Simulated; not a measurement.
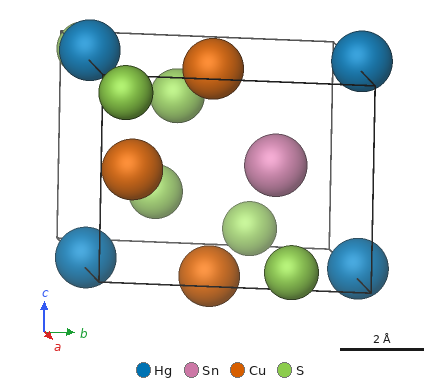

The image is a spheres-only drawing of a crystal, viewed slightly off an axis. The simulation cell is drawn as a box.

```yaml
crystal:
  lattice:
    - [5.66288, 0.00242, -0.14037]
    - [1.50006, 6.38245, -0.71884]
    - [0.67273, 0.38540, 5.18302]
  atoms:
    - { symbol: Hg, position: [0.53674, 0.02272, 0.02098] }
    - { symbol: Sn, position: [0.44680, 0.72789, 0.48476] }
    - { symbol: Cu, position: [0.74743, 0.15452, 0.49761] }
    - { symbol: Cu, position: [0.63980, 0.46086, 0.97662] }
    - { symbol: S, position: [0.13723, 0.33633, 0.27130] }
    - { symbol: S, position: [0.03262, 0.08019, 0.92488] }
    - { symbol: S, position: [0.97531, 0.71005, 0.07817] }
    - { symbol: S, position: [0.22047, 0.39695, 0.75421] }
```

Calculation details: DFT, PAW plane waves, PBE; a cutoff energy of 420 eV, the zone sampled with 4×3×4 points, Fermi-Dirac smearing of 0.1 eV, collinear spins.

### How charged are the atoms, by the Bader scheme?

Cu +0.30 e; Sn +0.64 e; Hg +0.08 e; S -0.37 to -0.28 e.

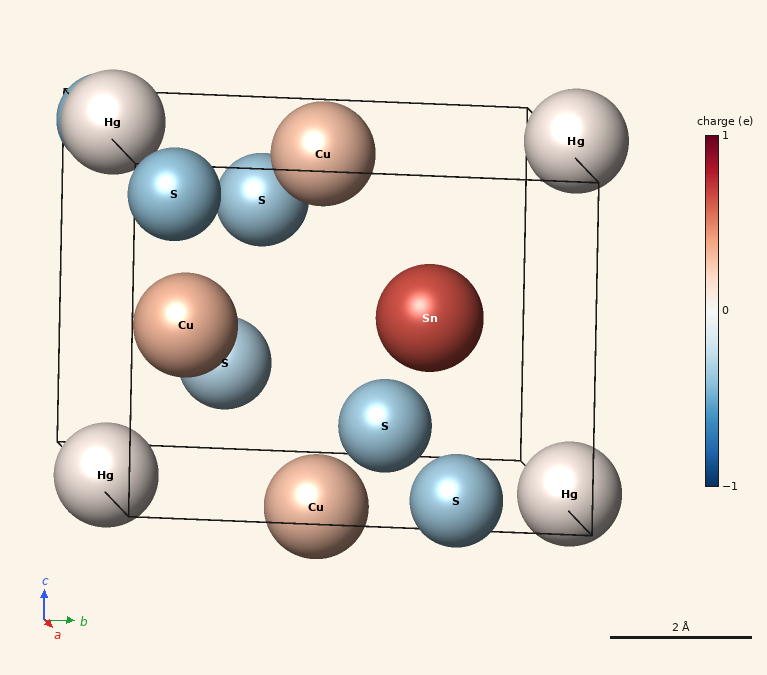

The atoms coloured by those charges.

The geometry is that of a made-up disordered cell, without relaxation. A calculation with the program used it as input.

At this level of theory the cell isn't at rest (force components up to 1.3 eV/Å), so its distances can differ from those at equilibrium, the more so the softer the solid.

Cost: the run behind this (8 atoms in its input) took 2 min of wall time on one thread (processor not recorded). The program was a development build.
